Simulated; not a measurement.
**Redistribution: C3H7I + C4H4FN → C2H4FI + C5H7N**

Species: C3H7I (2-iodopropane) `CC(C)I`, singlet; C4H4FN `Fc1ccc[nH]1`, singlet; C2H4FI `CC(F)I`, singlet; C5H7N (2-methyl-1H-pyrrole) `Cc1ccc[nH]1`, singlet. The partners trade CH3 for F; both sit on C, so the bond types are kept.

Shapes, held fixed at every level: PBE0-D4/def2-TZVP. Programs: an electronic-structure code. The zero-point and thermal change to 298 K, harmonic and unscaled (PBE0-D4/def2-TZVP), is +0.2 kJ/mol.

```tsv
level	kind	ΔH(298 K) (kJ/mol)	less CCSD(T)/def2-TZVPP
HF/def2-TZVPP	Hartree–Fock	-12.4	-1.0
SPW92/def2-TZVPP	LDA	-14.0	-2.6
r2SCAN0-D4/def2-TZVPP	global hybrid	-14.1	-2.7
wB97M-V/def2-TZVPP	range-separated hybrid	-12.8	-1.4
B2PLYP/def2-TZVPP	double hybrid	-16.5	-5.1
MP2/def2-TZVPP	perturbation theory	-12.3	-0.9
CCSD(T)/def2-TZVPP	coupled cluster or CI	-11.4	0.0
```

The highest level, CCSD(T)/def2-TZVPP, gives ΔH(298 K) = -11.4 kJ/mol; the levels span -16.5 to -11.4. The column of differences is taken from that level and isn't an error. No measured value is set beside it here. For atoms past krypton def2 sets carry core potentials with scalar relativity. Outer-core shells of I are correlated, in sets that cover them unevenly.

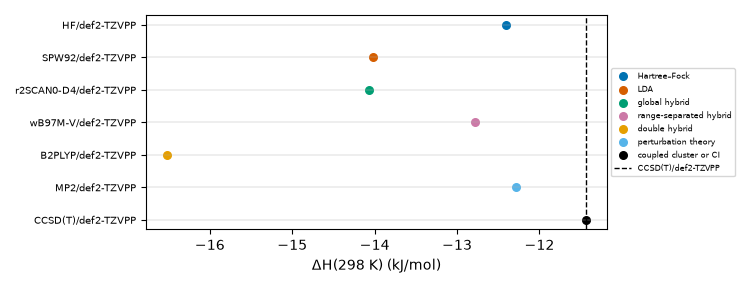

The values of the table, level by level.

Timing: 24 timed runs behind this (inputs of 8 to 13 atoms) took 0.95 s to 3.1 min of wall time each (median 7 s), on 2 to 4 threads of various AMD EPYC, Arm Neoverse and Intel Xeon processors (where recorded). Some hosts were shared, so the times are rough. The program was a development build.
